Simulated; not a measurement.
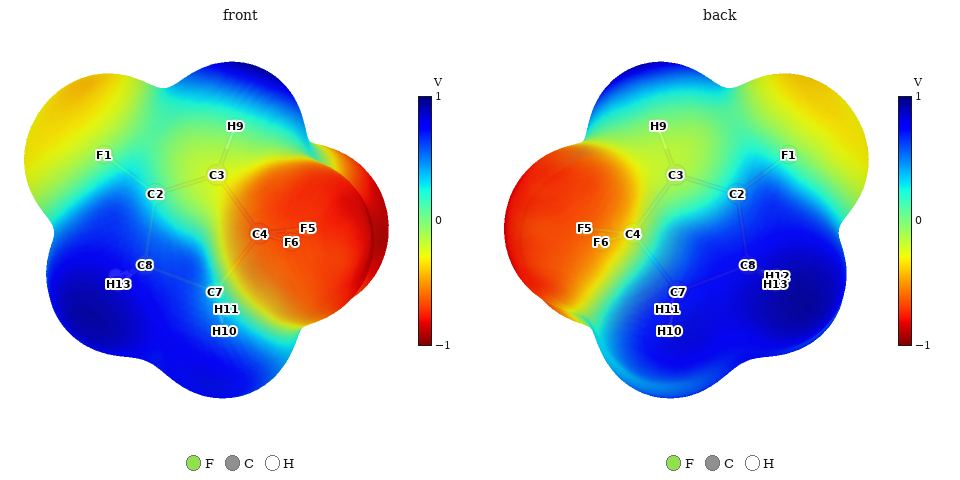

C$_{5}$H$_{5}$F$_{3}$ (SMILES FC1=CC(F)(F)CC1). The molecular electrostatic potential painted on the density surface at 0.001 e/bohr³, seen from the front and from behind; the colour scale runs from red (negative) to blue (positive).

Geometry: PBE0-D4/def2-TZVP.

These are results of RKS PBE0-D4/def2-TZVPP, not measurements.

The calculation's input:

```
crystal:
  periodic: [false, false, false]
  atoms:
    - {symbol: F, position_ang: [-0.071690, -1.348850, 2.267966]}
    - {symbol: C, position_ang: [-0.096638, -0.618505, 1.163771]}
    - {symbol: C, position_ang: [-0.870956, 0.436295, 0.958996]}
    - {symbol: C, position_ang: [-0.571366, 0.988292, -0.386404]}
    - {symbol: F, position_ang: [-1.698487, 1.138353, -1.142549]}
    - {symbol: F, position_ang: [-0.042539, 2.248482, -0.296776]}
    - {symbol: C, position_ang: [0.415497, 0.018275, -1.043194]}
    - {symbol: C, position_ang: [0.821992, -0.976472, 0.051239]}
    - {symbol: H, position_ang: [-1.586534, 0.871982, 1.640128]}
    - {symbol: H, position_ang: [1.260033, 0.571515, -1.451619]}
    - {symbol: H, position_ang: [-0.093665, -0.483985, -1.865182]}
    - {symbol: H, position_ang: [0.691623, -2.019699, -0.247634]}
    - {symbol: H, position_ang: [1.863231, -0.860483, 0.366056]}
basis:
  gaussian: {orbitals: def2-TZVPP}
hamiltonian: {xc: pbe0, dispersion: d4}
output: {orbitals: {seedname: orbitals}}
```

Command:

```sh
dft run in.yaml --threads 4 --pin off --events-out ev --progress --plain --max-ram 11315MiB
```

**Describe the electrostatic potential map.**

The most negative region (about −0.9 V) lies over F5 and F6, the most positive (about +0.9 V) over H9, H12 and H13.

Run time: a run of the PBE0-D4/def2-TZVPP single point behind this (13 atoms in its input) took 5 s on 4 threads of Arm Neoverse V1. The host was shared with other jobs. The program was a development build.
